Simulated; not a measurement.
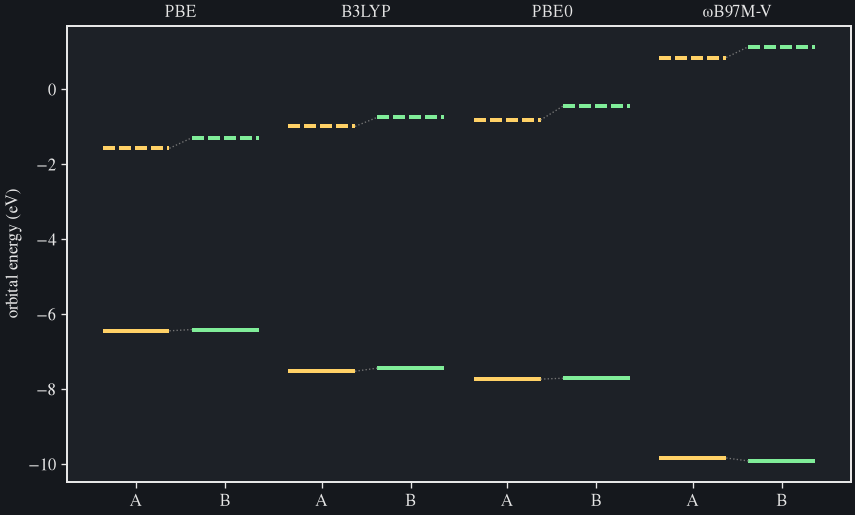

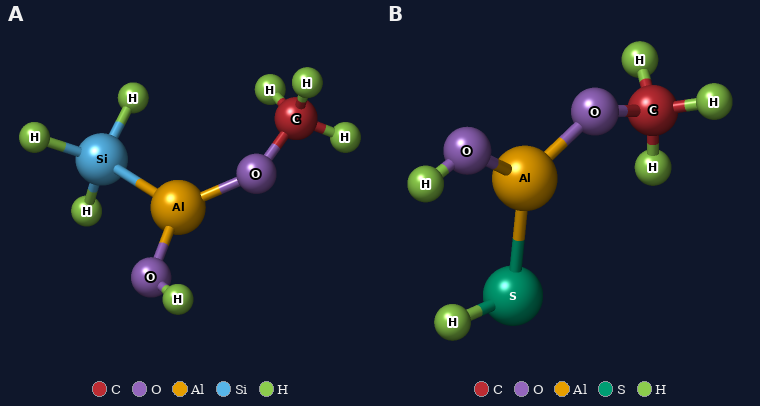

One change: A, CH₇AlO₂Si (SMILES C[O][Al]([OH])[SiH3]), becomes B, CH₅AlO₂S (SMILES C[O][Al]([OH])[SH]). SiH₃ on Al is replaced by SH. HOMO (solid) and LUMO (dashed) computed in def2-TZVPP at PBE0-D4/def2-TZVP geometries, both minima by their frequencies, gas phase. Empty levels above zero depend strongly on the basis.

> What does the change do to HOMO and LUMO?

PBE: the HOMO rises by 0.03 eV, the LUMO rises by 0.28 eV, and the separation goes from 4.87 to 5.12 eV. B3LYP: the HOMO rises by 0.08 eV, the LUMO rises by 0.24 eV, and the separation goes from 6.53 to 6.69 eV. PBE0: the HOMO rises by 0.02 eV, the LUMO rises by 0.37 eV, and the separation goes from 6.91 to 7.26 eV. ωB97M-V: the HOMO falls by 0.08 eV, the LUMO rises by 0.29 eV, and the separation goes from 10.69 to 11.05 eV.

> Do the functionals agree on the effect?

They agree on the larger shifts, and differ in sign only where the shift is under 0.1 eV; the HOMO shift lies between −0.08 and 0.08 eV and the LUMO shift between 0.24 and 0.37 eV, while the separations themselves differ by up to 5.9 eV between functionals.

Note: one conformer of each flexible molecule.
